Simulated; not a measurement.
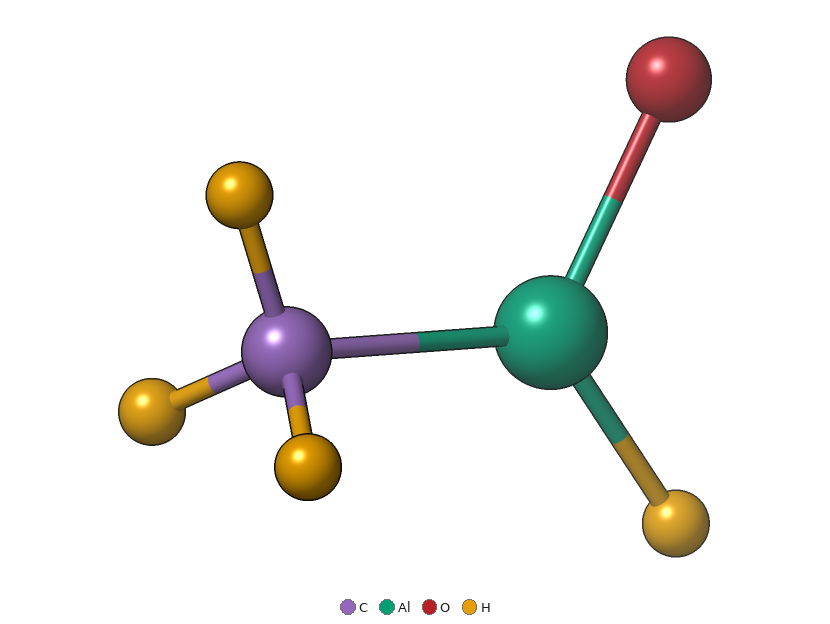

Charge 0, doublet. Computed geometry: PBE0-D4/def2-TZVP optimisation. No frequency run is at hand to confirm it as a minimum. Properties computed with UKS PBE0-D4/def2-TZVPP.

Estimate the dispersion correction.

−7.2 kJ/mol.

What is the ⟨S²⟩ of the determinant?

0.755.

Give the HOMO energy (Kohn–Sham orbital) at this level.

−8.49 eV.

Time and hardware: the PBE0-D4/def2-TZVPP run behind this (7 atoms in its input) needed 8 s of wall time on 2 threads of Arm Neoverse V2. The host was shared, and the program was a development build.
